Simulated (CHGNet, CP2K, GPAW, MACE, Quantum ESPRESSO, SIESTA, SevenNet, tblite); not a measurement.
# GPAW runs on (14,0) carbon nanotube bundle (112 atoms)

Wanted: GPAW inputs and outputs for (14,0) carbon nanotube bundle (112 atoms), checked against a plane-wave reference.

Calculated with GPAW 26.7.0; the method is named at each step.

### Step 1. Set-up

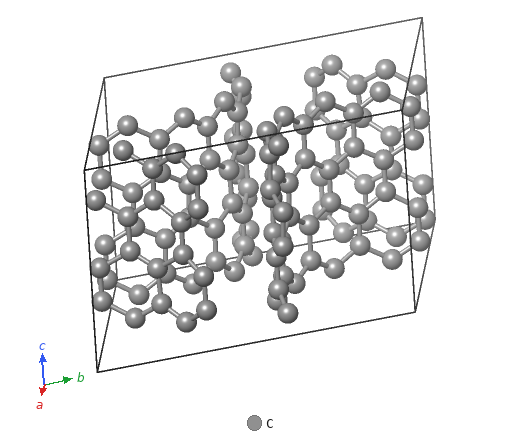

The cell as given, from the side, with the c axis up (carbon grey). Some periodic images of atoms are drawn too.

The cell holds 112 atoms: 112 C. Cell: a = 14.263 Å, b = 14.263 Å, c = 8.371 Å, α = 90.0°, β = 90.0°, γ = 120.0°. It derives from C (graphene). Graphene sheet (a = 2.46 Å) rolled into a (14,0) tube of diameter 10.96 Å, 2 periods, hexagonal bundle with 3.3 Å between walls; minimised with a classical potential (one cell length free). Then every atom was moved at random, 0.03 Å r.m.s. a Cartesian component. The structure's axis is c.

The yardstick, on the same geometry:

| Quantity | Value |
| --- | --- |
| method | Kohn-Sham DFT, PBE, SSSP efficiency 1.3.0 pseudopotentials, plane waves (Quantum ESPRESSO 7.5); sssp-pbe-1.3.0-efficiency, cutoffs 45/360 Ry, Γ point |
| r.m.s. force component | 2.017 eV/Å |
| longest force | 6.94 eV/Å |
| pressure | 12.2 GPa |
| time | 3.3 min on 4 MPI ranks of Arm Neoverse V1, shared host |
| CPU time | 13 min |

### Step 2. PBE, LCAO dzp, h 0.2 Å

Method: Kohn-Sham DFT, PBE, PAW, atomic orbitals (dzp).

run.py reads:

```python
import numpy as np
from ase.io import read
from gpaw import GPAW, FermiDirac
from ase.parallel import parprint as print

atoms = read("structure.xyz")
atoms.calc = GPAW(
    mode="lcao",
    basis="dzp",
    h=0.2,
    xc="PBE",
    kpts={"size": (1, 1, 1), "gamma": True},
    occupations=FermiDirac(0.05),
    maxiter=200,
    symmetry={"point_group": False},
    txt="gpaw.txt",
)
energy = atoms.get_potential_energy(force_consistent=True)
forces = atoms.get_forces()
print(f"energy {energy:.6f} eV")
print("forces (eV/A)")
for i, (a, f) in enumerate(zip(atoms, forces)):
    print(f"{i:4d} {a.symbol:2s} {f[0]:10.5f} {f[1]:10.5f} {f[2]:10.5f}")
print(f"Fermi level {atoms.calc.get_fermi_level():.4f} eV")
for k in range(len(atoms.calc.get_ibz_k_points())):
    for s in range(atoms.calc.get_number_of_spins()):
        e = atoms.calc.get_eigenvalues(kpt=k, spin=s)
        n = np.searchsorted(e, atoms.calc.get_fermi_level())
        print(f"k {k} spin {s} levels about the Fermi level:", np.round(e[max(n - 6, 0):n], 4).tolist(), "|", np.round(e[n:n + 6], 4).tolist())
```

structure.xyz reads:

```xyz
112
Lattice="14.26259 0.00000 0.00000 -7.13130 12.35177 0.00000 0.00000 0.00000 8.37084" Properties=species:S:1:pos:R:3 pbc="T T T"
C -1.76336 12.34572 1.45376
C 5.26774 1.21517 0.74266
C 4.89086 2.32275 1.47863
C 4.21873 3.34362 0.80745
C 5.30333 1.22591 3.57267
C 4.86397 2.38290 2.90259
C 3.41304 4.24481 1.47988
C 2.37187 4.88611 0.75605
C 4.29439 3.35585 3.57502
C 3.43315 4.28433 2.85831
C 1.18073 5.26321 1.50022
C -0.05399 5.46875 0.72265
C 2.33657 4.97122 3.56782
C 1.21089 5.26951 2.83478
C -1.20697 5.31534 1.49294
C -2.31696 4.93231 0.77380
C -0.02354 5.48172 3.55903
C -1.18280 5.31101 2.81202
C 10.87964 4.28359 1.46825
C 9.99993 3.39031 0.77698
C -2.35205 4.87623 3.52119
C 10.84406 4.25531 2.85195
C 9.35868 2.39501 1.41065
C 8.97809 1.27458 0.76861
C 10.02653 3.43120 3.58197
C 9.32788 2.31447 2.87789
C 1.66537 12.32744 1.47653
C 1.81662 11.18527 0.81222
C 8.99763 1.24790 3.54564
C 1.69147 12.33065 2.86751
C 2.21298 9.96590 1.55555
C 2.87213 8.91934 0.82369
C 1.85420 11.09819 3.62792
C 2.23794 9.99036 2.85873
C 3.69586 8.06941 1.41651
C 4.74587 7.44713 0.77522
C 2.89231 8.95059 3.57175
C 3.76375 8.09214 2.90016
C 5.91997 7.09165 1.42857
C 7.11339 6.86524 0.74902
C 4.76370 7.40563 3.55769
C 5.93473 7.08930 2.89238
C 8.34996 7.03446 1.52040
C 9.47906 7.42737 0.81691
C 7.12694 6.89859 3.54371
C 8.35081 7.02408 2.86592
C -3.80590 8.12141 1.48373
C -2.89674 8.95775 0.75622
C 9.46807 7.40538 3.58238
C -3.81082 8.13735 2.88752
C -2.27660 9.97010 1.38044
C -1.84088 11.14550 0.77338
C -2.82692 8.96603 3.59352
C -2.20265 9.98258 2.90142
C -1.85942 11.13364 3.53551
C -1.71002 12.35016 2.90535
[... 52 atom lines left out ...]
C -2.87042 8.93688 7.70544
C -2.23895 9.92835 7.01719
C -1.81421 11.14476 7.71264
C 5.39461 0.00383 7.02305
```

The run is started by

```
$ OMP_NUM_THREADS=1 mpirun -np 2 gpaw python run.py > output.txt
```

Numbers of over 12 decimals in the logs are rounded to 6 here.

What it wrote:

```text
energy -968.978970 eV
forces (eV/A)
   0 C     0.81458    0.80095    1.49074
   1 C     0.62443   -1.72291    2.43146
   2 C    -0.72841    2.06172    0.15734
   3 C     0.77753    0.23934   -2.39122
   4 C    -0.02749   -0.23985   -0.08642
   5 C     2.88477   -4.15062   -2.75062
   6 C    -0.36359    0.42373   -0.75529
   7 C    -1.29120    0.67853    3.91331
   8 C    -3.24991    5.26863   -0.32807
   9 C    -0.81353    0.40179    2.40383
  10 C     0.20566    0.39371   -5.74432
  11 C     3.37853   -0.19515    4.12925
  12 C     4.15973   -2.03163   -0.45709
  13 C    -2.25580    1.42655    3.92194
  14 C     0.21063    0.74713   -5.00790
  15 C    -2.78834   -1.15830    0.02857
  16 C     2.01327   -0.38413   -0.97834
  17 C    -2.07675   -0.09389    5.55611
  18 C    -0.30602   -0.13592   -1.95606
  19 C     1.61365    2.82840   -0.42067
  20 C     0.42108    0.62527    2.18487
  21 C     1.88591    1.64967    0.58229
  22 C    -1.08293   -0.98369    4.72531
  23 C    -1.16054   -3.86805   -1.15007
[...]
104 C     0.50613   -0.45834    0.76672
 105 C    -2.22143   -2.42179    2.20497
 106 C     1.30288   -0.34406    0.02384
 107 C    -1.43020   -2.61862   -0.44154
 108 C     0.01023   -0.56281    1.52420
 109 C     1.96060    4.14277    1.01771
 110 C    -0.53545   -1.67836    0.20118
 111 C     0.74711    0.06823    1.13721
Fermi level 2.9945 eV
k 0 spin 0 levels about the Fermi level: [1.4348, 1.6956, 2.2265, 2.2398, 2.3197, 2.8068] | [3.1869, 3.3277, 3.364, 3.4576, 3.8196, 3.9664]
```

gpaw.txt:

```text
Input parameters:
  mode=LCAO(),
  basis={'default': 'dzp'},
  h=0.2,
  kpts=MonkhorstPack(size=(1, 1, 1), gamma=True),
  maxiter=200,
  occupations=Occupations(name='fermi-dirac', width=0.05, fixmagmom=False),
  symmetry=Symmetry(point_group=False),
  xc=XC(name='PBE')
Unit cell  # Å
| periodic |         x |         y |        z |   lengths |     angles |
|----------|-----------|-----------|----------|-----------|------------|
|      yes | 14.262590 |  0.000000 | 0.000000 | 14.262590 |  90.000000 |
|      yes | -7.131300 | 12.351770 | 0.000000 | 14.262597 |  90.000000 |
|      yes |  0.000000 |  0.000000 | 8.370840 |  8.370840 | 120.000008 |
Number of symmetries: 1
Symmetry operations  # r_c * U_cc + t_c -> r_c
|   | kind |            matrix            |
|---|------|------------------------------|
| 0 |  E   |  1, 0, 0,  0, 1, 0,  0, 0, 1 |
BZ-sampling:
  Number of BZ points: 1
  Number of IBZ points: 1
  Monkhorst-Pack size: [1, 1, 1]
  Monkhorst-Pack shift: [0, 0, 0]
[... lines left out ...]
        l=1, rc=3.7500 Bohr: 2p-dz split-valence wave
        l=2, rc=6.6719 Bohr: d-type Gaussian polarization
      Number of RI-basis functions 0
Reference energy: -115094.348933  # eV
eigensolver:
density mixing:
  MSR1-Mixer
occupation numbers:
  Fermi-Dirac:
    width: 0.0500  # eV
FastPoissonSolver using
    Stencil: 8*3+1=25 point O(h^6) finite-difference Laplacian
xc functional:
  name: PBE with 2 nearest neighbor stencil
interpolation: tri-quintic # 5. degree polynomial
convergence criteria:
- Maximum [total energy] change in last 3 cyles: 0.0005 eV / valence electron
- Maximum integral of absolute [dens]ity change: 0.0001 electrons / valence electron
- Maximum integral of absolute [eigenst]ate change: 4e-08 eV^2 / valence electron
maximum number of iterations: 200
SCF iterations
|iter     |      energy | eigst |  dens |
|---------|-------------|-------|-------|
|iter:   1| -990.488267 |      c|       |
|iter:   2| -987.246523 |      c| -0.89 |
|iter:   3| -968.876089 |      c| -0.91 |
|iter:   4| -970.402620 |      c| -1.58 |
|iter:   5| -969.025564 |      c| -1.85 |
|iter:   6| -969.098013 |      c| -2.15 |
|iter:   7| -968.976867c|      c| -2.29 |
|iter:   8| -968.968544c|      c| -2.86 |
|iter:   9| -968.968179c|      c| -3.43 |
|iter:  10| -968.967687c|      c| -3.57 |
|iter:  11| -968.967644c|      c| -4.03c|
Converged in 11 steps
Energy contributions relative to reference atoms: (reference = -115094.348933)
Energy contributions:
  Kinetic:        1104.203230
  Coulomb:       -1058.578593
  Zero:             25.881875
  External:          0.000000
  Xc:            -1040.462830
  Entropy:          -0.022652
  Spinorbit:         0.000000
  ----------------------------
  Free energy:    -968.978970
  Extrapolated:   -968.967644
dipole moment: (-55.211874, 94.820889, 21.557370)  # |e|*Ang
Fermi level: 2.995
Eigenvalues  # (at kpt = [0.000, 0.000, 0.000])
| band index |      eig [eV] | occ [0-2] |
|------------|---------------|-----------|
|          0 |       -17.294 |     2.000 |
|        ... |               |           |
|        216 |         1.324 |     2.000 |
|        217 |         1.373 |     2.000 |
[...]
|        231 |         4.172 |     0.000 |
|        ... |               |           |
|        272 |        10.278 |     0.000 |
Gap: 0.380 eV
Transition (v -> c):
  (s=0, k=0, n=223, [0.00, 0.00, 0.00]) -> (s=0, k=0, n=224, [0.00, 0.00, 0.00])
No difference between direct/indirect transitions
```

Banners, paths, timers and routine set-up lines are dropped from the logs unmarked, and long logs keep their key lines alone; longer cuts are marked.

Compared with the plane-wave run:

```yaml
r_m_s_force_component: 2.155 eV/Å
r_m_s_difference_of_force_components: 161.8 meV/Å
longest_difference_of_force_vectors: 622.8 meV/Å
force_difference_over_r_m_s_force: 8.023 %
slope_of_forces_against_the_reference_s: 1.067
correlation_of_force_components: 0.9992
spacing_of_highest_filled_and_lowest_empty_level: 0.3801 eV
```

Levels nearest the highest filled one (eV from it): -1.37, -1.11, -0.58, -0.57, -0.49, 0.00, 0.38, 0.52, 0.56, 0.65, 1.01, 1.16.

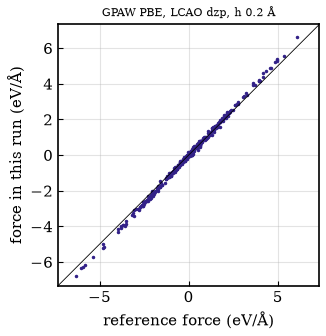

Force components against those of the reference; the line marks equality.

Local excerpt of 10 atoms (numbers count through the whole input) about C26, which bears the longest force; x, y, z are measured from there.

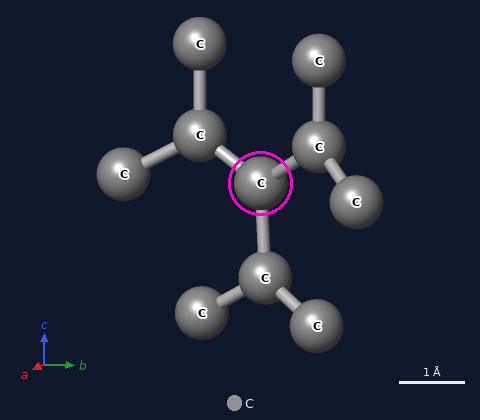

The atoms of the table, within 2.5 Å (arrows a, b, c point along x, y, z); some may hide others; the central atom is ringed.

```
atom      x      y      z  distance (Å)     Fx     Fy  Fz (eV/Å)
 C26   0.00   0.00   0.00          0.00   2.51   6.63      -2.58
 C29  -0.33  -1.07   0.67          1.30  -1.82  -5.17       1.64
 C23   0.03   0.08  -1.47          1.47  -1.08  -0.98       4.73
 C25   0.70   1.12   0.70          1.49  -2.84  -2.88      -2.85
 C80  -0.35  -1.07   2.09          2.38  -0.31  -2.13       1.02
 C24  -0.35  -1.04  -2.11          2.38  -1.16  -3.87      -1.15
 C30  -0.51  -2.34  -0.01          2.39   0.00   0.17       2.25
 C76   0.71   1.12   2.05          2.44  -2.27  -2.54       3.28
 C20   0.67   1.08  -2.10          2.45   1.61   2.83      -0.42
 C22   1.52   1.94  -0.03          2.46   1.89   1.65       0.58
```

Atoms are counted from 1 here, from 0 in the log.

Forces lie 8.0 % from the reference's.

The forces add up to 1.2 eV/Å instead of zero, usually a sign of too coarse a grid.

### Step 3. PBE, plane waves 450 eV

Method: Kohn-Sham DFT, PBE, PAW, plane waves.

run.py: that of step 2 with these lines changed.

```diff
@@ -2,3 +2,3 @@
 from ase.io import read
-from gpaw import GPAW, FermiDirac
+from gpaw import GPAW, FermiDirac, PW
 from ase.parallel import parprint as print
@@ -7,5 +7,3 @@
 atoms.calc = GPAW(
-    mode="lcao",
-    basis="dzp",
-    h=0.2,
+    mode=PW(450),
     xc="PBE",
@@ -15,2 +13,3 @@
     symmetry={"point_group": False},
+    nbands=267,
     txt="gpaw.txt",
@@ -23,2 +22,6 @@
     print(f"{i:4d} {a.symbol:2s} {f[0]:10.5f} {f[1]:10.5f} {f[2]:10.5f}")
+stress = -atoms.get_stress(voigt=False) * 160.21766
+print("stress (GPa, compression positive)")
+for row in stress:
+    print(" ".join(f"{x:10.4f}" for x in row))
 print(f"Fermi level {atoms.calc.get_fermi_level():.4f} eV")
```

structure.xyz is that of step 2.

What it wrote:

```text
energy -1005.592064 eV
forces (eV/A)
   0 C     0.75186    0.69982    1.33120
   1 C     0.53733   -1.70152    2.34748
   2 C    -0.83706    2.02074    0.04121
   3 C     0.67828    0.24691   -2.13438
   4 C    -0.14890   -0.29035   -0.04769
   5 C     2.70215   -3.98063   -2.53825
   6 C    -0.36011    0.27383   -0.68482
   7 C    -1.26234    0.58357    3.64150
   8 C    -3.12469    4.96179   -0.31844
   9 C    -0.84297    0.31363    2.17250
  10 C     0.25224    0.31288   -5.37475
  11 C     3.24356   -0.26164    3.95739
[...]
107 C    -1.58002   -2.45188   -0.39705
 108 C    -0.07659   -0.47423    1.31946
 109 C     1.73703    3.99384    0.99259
 110 C    -0.60048   -1.51216    0.21569
 111 C     0.66544    0.03294    1.19800
stress (GPa, compression positive)
    5.4629     0.0777     0.1266
    0.0777     5.6183     0.2779
    0.1266     0.2779    18.8761
Fermi level 3.0060 eV
k 0 spin 0 levels about the Fermi level: [1.4403, 1.7163, 2.2416, 2.2536, 2.3158, 2.8204] | [3.1971, 3.3287, 3.3703, 3.4565, 3.8035, 3.9276]
```

gpaw.txt:

```text
Input parameters:
  mode=PW(ecut=450.000000),
  kpts=MonkhorstPack(size=(1, 1, 1), gamma=True),
  maxiter=200,
  nbands=267,
  occupations=Occupations(name='fermi-dirac', width=0.05, fixmagmom=False),
  symmetry=Symmetry(point_group=False),
  xc=XC(name='PBE')
[... lines left out ...]
  Converge bands: occupied
[... lines left out ...]
  Fermi-Dirac:
[... lines left out ...]
convergence criteria:
- Maximum [total energy] change in last 3 cyles: 0.0005 eV / valence electron
[... lines left out ...]
Converged in 15 steps
[... lines left out ...]
  Free energy:   -1005.592064
[... lines left out ...]
Fermi level: 3.006
[... lines left out ...]
Gap: 0.377 eV
Transition (v -> c):
  (s=0, k=0, n=223, [0.00, 0.00, 0.00]) -> (s=0, k=0, n=224, [0.00, 0.00, 0.00])
No difference between direct/indirect transitions
Stress tensor  # eV/Ang^3
|         x |         y |         z |
|-----------|-----------|-----------|
[...]
| -0.000485 | -0.035067 | -0.001734 |
| -0.000790 | -0.001734 | -0.117816 |
```

Numbers from this run, and their distance from the reference:

```
r.m.s. force component                           : 2.024 eV/Å
r.m.s. difference of force components            : 9.073 meV/Å
longest difference of force vectors              : 35.01 meV/Å
force difference over r.m.s. force               : 0.4498 %
slope of forces against the reference's          : 1.004
correlation of force components                  : 1
gap (highest filled to lowest empty level) : 0.3767 eV
pressure                                         : 9.986 GPa
pressure difference                              : -2.209 GPa
```

Against the first run (8.0 %), the force difference from the reference is 0.45 %.

[end of part 1 of 2]

[Also dropped from logs without a mark: logging warnings of Python, and SIESTA's first energy breakdown and zero terms.]

[Logs are printed without paths, hosts, clocks, repeated set-up lines and the standing remarks that a program may print on its own settings, such as how far it seeks lower states.]

[Hosts, paths, dates, database ids (printed as entryN), source tags and the programs' standing remarks are cut or masked in the printed files.]
